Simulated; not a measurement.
# Random alloy of the zinc-blende GaP-GaAs line, x = 0.25 (64 atoms): from LDA to hybrid functionals, part 4 of 4

Aim: see how levels and forces of random alloy of the zinc-blende GaP-GaAs line, x = 0.25 (64 atoms) change from semilocal to hybrid functionals, and at what cost.

Kohn-Sham DFT, PBE, PAW (set soft_2), plane waves.

The cell: 32 Ga, 24 P and 8 As. The host structure and its lattice constant were typed by rule, without a check against the phase diagram. The Brillouin zone is sampled at Γ only, in a cell whose shortest periodic width is 11 Å.

So far, gap on the k-mesh (eV): step 10 (what the reference run shows) 1.14.

## (11) Structure statistics

These statistics describe the geometry on which the runs were made.

Density 4.29 g/cm³, 21.60 Å³ an atom.

g(r), total and by pair (bins of 0.2 Å):

```csv
r (Å),total,Ga-Ga,Ga-P,Ga-As,P-P,P-As,As-As
2.30,2.10,0.00,3.94,4.95,0.00,0.00,0.00
2.50,3.82,0.00,7.90,6.90,0.00,0.00,0.00
2.70,0.00,0.00,0.00,0.00,0.00,0.00,0.00
2.90,0.00,0.00,0.00,0.00,0.00,0.00,0.00
3.10,0.00,0.00,0.00,0.00,0.00,0.00,0.00
3.30,0.00,0.00,0.00,0.00,0.00,0.00,0.00
3.50,0.00,0.00,0.00,0.00,0.00,0.00,0.00
3.70,0.00,0.00,0.00,0.00,0.00,0.00,0.00
3.90,6.59,13.31,0.00,0.00,13.19,12.55,15.55
4.10,0.05,0.00,0.00,0.00,0.35,0.00,0.00
4.30,0.00,0.00,0.00,0.00,0.00,0.00,0.00
4.50,1.16,0.00,2.15,2.77,0.00,0.00,0.00
4.70,3.68,0.00,7.50,6.90,0.00,0.00,0.00
4.90,0.00,0.00,0.00,0.00,0.00,0.00,0.00
5.10,0.00,0.00,0.00,0.00,0.00,0.00,0.00
5.30,0.00,0.00,0.00,0.00,0.00,0.00,0.00
5.50,1.47,2.95,0.00,0.00,3.02,2.69,3.88
5.70,0.19,0.37,0.00,0.00,0.42,0.27,0.55
5.90,0.02,0.00,0.04,0.00,0.00,0.00,0.00
6.10,2.78,0.00,5.56,5.61,0.00,0.00,0.00
6.30,0.00,0.00,0.00,0.00,0.00,0.00,0.00
6.50,0.00,0.00,0.00,0.00,0.00,0.00,0.00
6.70,0.88,1.66,0.00,0.00,1.83,1.87,1.87
6.90,3.56,7.19,0.00,0.00,6.69,7.96,4.05
7.10,0.21,0.00,0.40,0.46,0.00,0.00,0.00
7.30,2.42,0.00,4.85,4.80,0.00,0.00,0.00
7.50,0.00,0.00,0.00,0.00,0.00,0.00,0.00
7.70,0.01,0.00,0.00,0.00,0.03,0.05,0.00
```

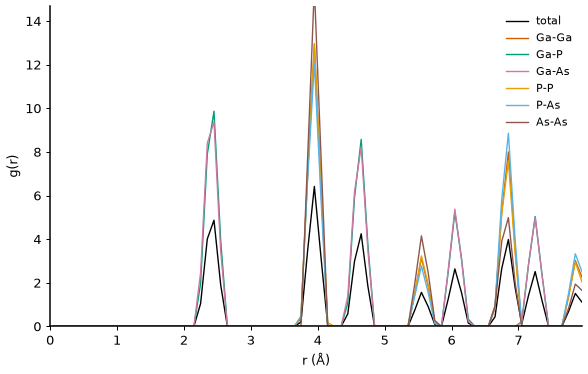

Pair distribution functions, lightly smoothed, with peaks cut at 14.

Bonds by pair of elements; cutoffs follow the first minimum of g(r), held within bounds set by covalent radii, and pairs that aren't listed don't count as bonded:

```csv
pair A-B,cutoff (Å),bonds,mean length (Å),spread (Å),shortest (Å),B about A,A about B
Ga-P,2.88,96,2.41,0.028,2.32,3,4
Ga-As,2.88,32,2.41,0.024,2.37,1,4
```

How many atoms have how many bonded neighbours:

```csv
element,mean,4
As,4,8
Ga,4,32
P,4,24
```

Rings of the network by King's shortest-path rule, up to 12 atoms, one path for each pair of neighbours; H, halogens, alkali and alkaline-earth atoms are left out, and the last column divides by all other atoms, bonded or not:

```csv
ring size (atoms),rings,per network atom
6,126,1.97
```

For some of the pairs, g(r) has its first main peak near 3.94 Å (Ga-Ga), 2.41 Å (Ga-P), 2.41 Å (Ga-As), 3.94 Å (P-P), 3.94 Å (P-As) and 3.94 Å (As-As). Counting bonds as in the table, all As atoms have 4, all Ga atoms have 4 and all P atoms have 4 bonded neighbours. All rings counted have 6 atoms.

A closer look about Ga1, which bears the longest force: 17 atoms, nearest first, numbered in the order of the input, with positions taken from that point.

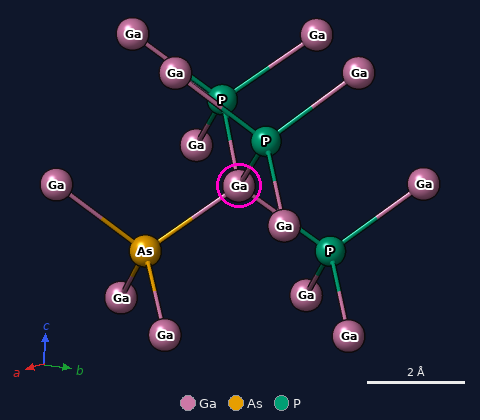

The atoms of the table, within 4.0 Å (arrows a, b, c point along x, y, z); some may hide others; the central atom is ringed.

```csv
atom,x,y,z,distance (Å),bonds,Löwdin charge (e),Fx,Fy,Fz (eV/Å)
Ga1,0.00,0.00,0.00,0.00,4,0.08,-0.92,0.62,0.39
As28,1.36,-1.38,-1.37,2.37,4,-0.02,0.20,-0.34,0.06
P2,1.34,1.42,1.36,2.38,4,-0.04,0.40,-0.16,0.39
P56,-1.43,-1.36,1.41,2.42,4,-0.04,0.18,-0.14,-0.13
P46,-1.44,1.42,-1.40,2.46,4,-0.04,0.15,-0.21,0.26
Ga13,2.73,0.02,-2.74,3.87,4,0.08,0.56,0.43,0.07
Ga23,2.78,-2.74,0.05,3.90,4,0.08,-0.05,-0.83,-0.06
Ga27,-0.03,-2.76,-2.78,3.91,4,0.08,-0.95,0.09,0.08
Ga7,2.75,2.81,-0.01,3.93,4,0.08,0.16,0.02,0.08
Ga5,2.75,0.00,2.82,3.93,4,0.08,0.30,0.53,-0.84
Ga19,-0.04,-2.76,2.81,3.94,4,0.08,0.03,-0.07,-0.87
Ga11,-0.05,2.79,-2.79,3.94,4,0.08,-0.42,0.51,0.45
Ga39,-2.81,2.77,0.01,3.95,4,0.08,0.01,0.20,0.05
Ga3,0.00,2.78,2.80,3.95,4,0.08,-0.39,0.23,-0.28
Ga37,-2.82,0.01,2.77,3.95,4,0.08,0.20,0.05,0.29
Ga55,-2.81,-2.78,0.02,3.95,4,0.08,0.43,-0.26,0.21
Ga45,-2.84,0.02,-2.76,3.96,4,0.07,0.78,0.21,-0.34
```

The column of bonds counts only the pairs Ga-P within 2.88 Å, Ga-As within 2.88 Å; other neighbours, such as metal atoms beside each other in a compound, aren't counted, and periodic images can show an atom twice.

## (12) What came out

```json
{
  "free energy per atom": "-2782.2161 eV/atom",
  "density": "4.293 g/cm³",
  "pressure": "0.2752 GPa",
  "r.m.s. force component": "0.3405 eV/Å",
  "gap (highest filled to lowest empty level)": "1.144 eV",
  "wall time of the 7 DFT runs": "20 min"
}
```

In order of size, the gap is 0.915 eV (LDA), 1.06 eV (PBEsol), 1.14 eV (PBE), 1.65 eV (r2SCAN), 2.12 eV (HSE06), 2.32 eV (B3LYP) and 2.80 eV (PBE0). Among the changes of functional, dispersion, potentials or spin set against this reference, functional LDA moves the forces most, by 31 meV/Å r.m.s. (9.0 %). The gap changes by +0.98 eV with HSE06.

Between filled and empty levels lie 1.14 eV at Γ alone; the mesh holds the band edges only if they fold onto it, so the gap at this level can be narrower or closed, while semilocal functionals tend to narrow gaps against experiment. Counting bonds as in the table, all As atoms have 4, all Ga atoms have 4 and all P atoms have 4 bonded neighbours.

What to keep in mind: The geometry was built by rule, was displaced at random and isn't relaxed at this level: its force components are 0.34 eV/Å r.m.s.

Measured cost of this study's runs, whether or not they are used above (SCF and DOS, Ga4AsP3, 64 atoms, k-mesh 1×1×1), all on 4 threads of AMD EPYC 7B13 (Zen 3), shared host:

| level | cutoff | wall time |
| --- | --- | --- |
| PBE | 420 eV | 29 s |
| HSE06 | 420 eV | 5.6 min |
| r2SCAN | 500 eV | 58 s |
| LDA | 420 eV | 22 s |
| PBE0 | 420 eV | 6 min |
| PBEsol | 420 eV | 26 s |
| B3LYP | 420 eV | 5.9 min |

[Logs are printed without paths, hosts, clocks, repeated set-up lines and the standing remarks that a program may print on its own settings, such as how far it seeks lower states.]

[Hosts, paths, dates, database ids (printed as entryN), source tags and the programs' standing remarks are cut or masked in the printed files.]
